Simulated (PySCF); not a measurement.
## NMR shielding calculation, with input and output: NBrO

The run: NMR shielding calculation of NBrO (Nitrosyl Bromide), SMILES O=NBr. Method and program: GIAO PBE0/pcSseg-1 NMR shielding, non-relativistic, IEF-PCM water (PySCF 2.14.0).

The geometry comes from this level: PBE0-D3(BJ)/def2-SVP. It belongs to a series of runs on one base structure; here: solvent water. Figures and captions count atoms from 1; the log counts them from 0 in places.

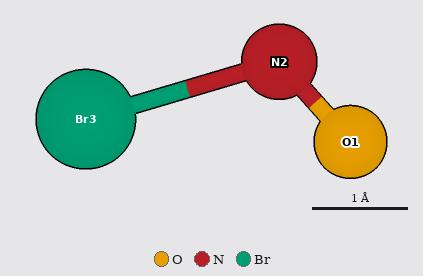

The input geometry (ball-and-stick view, seen on its broad side; atoms are numbered from 1 in the order of the input). Bond lengths as drawn: Br–N 2.13 Å and N–O 1.13 Å.

Summary:

```tsv
quantity	value
outcome	converged
total energy	−2703.331462 hartree
HOMO	−8.14 eV
LUMO	−3.61 eV
dipole moment	2.77 D
isotropic shielding, O	−884.0 ppm
isotropic shielding, N	−481.5 ppm
isotropic shielding, Br	−341.6 ppm
hardware	1 CPU thread, shared host
wall time	2.3 s
peak memory	0.4 GiB
```

Notes:

Spin–orbit coupling is left out, which matters for the heavy atoms.

The input:
```
{"job": {"kind": "nmr", "xc": "PBE0", "basis": "pcSseg-1", "solvent": "water", "pop": false}, "charge": 0, "multiplicity": 1}
O     -0.575303     0.473108    -0.986008
N     -0.536206     0.331723     0.133406
Br     1.124329    -0.805889     0.839292
```

The first line tells a small driver script what to run in PySCF; the rest is the geometry in Å.

Launch command:
```bash
OMP_NUM_THREADS=1 python <driver script> task.json out
```

The program's output:
```
coarse grid: 17632 points
cycle   1  E = -2703.2143656249  dE = -7.999e-01  |g| = 9.234e-01  |ddm| = 1.873e+00
cycle   2  E = -2702.7728014055  dE =  4.416e-01  |g| = 1.592e+00  |ddm| = 1.560e+00
cycle   3  E = -2703.3100019298  dE = -5.372e-01  |g| = 3.401e-01  |ddm| = 1.340e+00
cycle   4  E = -2703.3231833063  dE = -1.318e-02  |g| = 1.997e-01  |ddm| = 4.813e-01
cycle   5  E = -2703.3304415011  dE = -7.258e-03  |g| = 7.254e-02  |ddm| = 2.159e-01
cycle   6  E = -2703.3314549204  dE = -1.013e-03  |g| = 6.332e-03  |ddm| = 5.379e-02
cycle   7  E = -2703.3314671190  dE = -1.220e-05  |g| = 1.479e-03  |ddm| = 9.059e-03
cycle   8  E = -2703.3314685960  dE = -1.477e-06  |g| = 3.182e-04  |ddm| = 4.098e-03
final grid: 35280 points
cycle   9  E = -2703.3314621537  dE = -6.438e-09  |g| = 6.448e-04  |ddm| = 1.164e-03
cycle  10  E = -2703.3314618082  dE =  3.454e-07  |g| = 1.538e-03  |ddm| = 1.373e-03
cycle  11  E = -2703.3314622383  dE = -4.301e-07  |g| = 4.474e-05  |ddm| = 9.270e-04
cycle  12  E = -2703.3314622389  dE = -6.271e-10  |g| = 2.397e-05  |ddm| = 7.697e-05
```

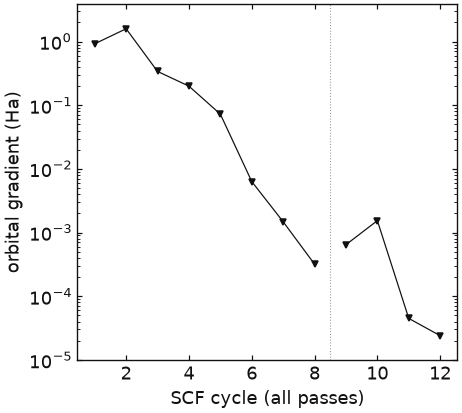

Convergence of the self-consistent field: orbital gradient against the SCF cycle. The dotted line marks the change from a coarse to the final integration grid. The first 8 cycles use a coarse grid, the final grid takes over at cycle 9, and the field converges after 12 cycles in all.

```
converged SCF energy = -2703.3314622389

GIAO shielding tensors (ppm)
atom      isotropic    diamagn.    paramagn.     s11        s22        s33       span
  0 O     -884.042     397.370   -1281.412  -2063.666   -584.021     -4.437   2059.229
  1 N     -481.479     305.908    -787.387   -993.556   -254.764   -196.118    797.437
  2 Br    -341.597    3122.859   -3464.456  -3505.529    -78.605   2559.345   6064.874
```

Hardware used: one thread of Arm Neoverse V1. The machine was shared with other jobs.
